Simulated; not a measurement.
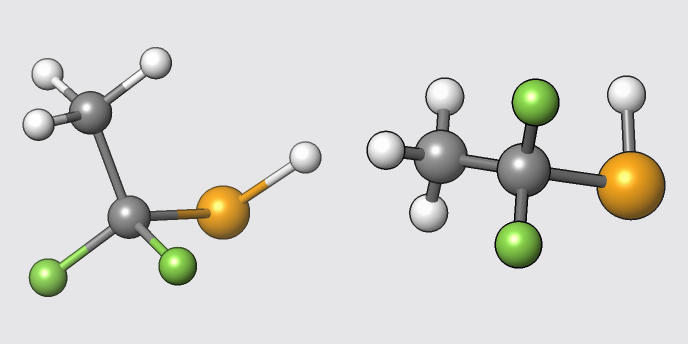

Two views of one molecule. Colours: carbon grey, fluorine green, selenium orange, hydrogen white.

Computed geometry: PBE-D4/def2-SVP optimisation. No frequency run is at hand to confirm it as a minimum.

Count the atoms of each element.

C2H4F2Se, 9 atoms: 2 carbon, 4 hydrogen, 2 fluorine and 1 selenium.

Count the bonded pairs by element.

3 C–H, 2 C–F, 1 C–C, 1 C–Se, 1 Se–H.

Does it have rings?

It has no ring.

Write the SMILES.

CC(F)(F)[SeH]

What is the point group of this geometry?

C1.

The calculation behind this (9 atoms in its input) needed 3.8 s on 4 threads of Intel Xeon Platinum 8581C. The host was shared, so the time is rough. The program was a development build.
